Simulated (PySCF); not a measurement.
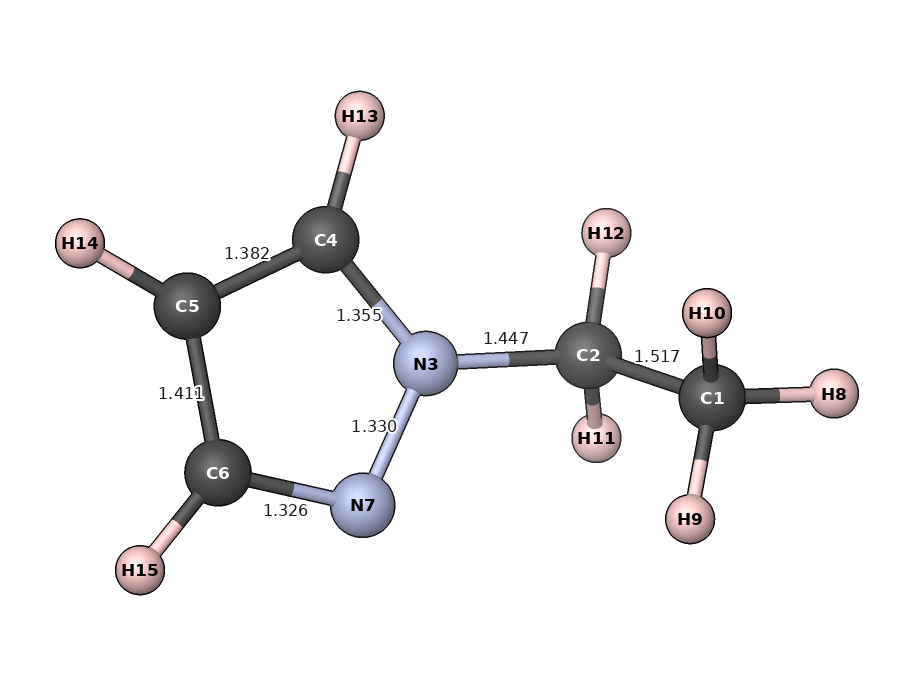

The numbers beside the sticks are distances in Å. Sticks don't show bond order. The computed structure is the end point of a PBE0-D3(BJ)/def2-SVP optimisation. No frequency run is at hand to confirm it as a minimum.

Which of the marked bonds are single, double, triple or aromatic?

C1–C2 single; C2–N3 single; N3–C4 aromatic; N3–N7 aromatic; C4–C5 aromatic; C5–C6 aromatic; C6–N7 aromatic.

Write the SMILES.

CCn1cccn1

The PBE0-D3(BJ)/def2-SVP geometry optimisation behind this (15 atoms in its input) took 69 s (wall time) on one thread (processor not recorded).
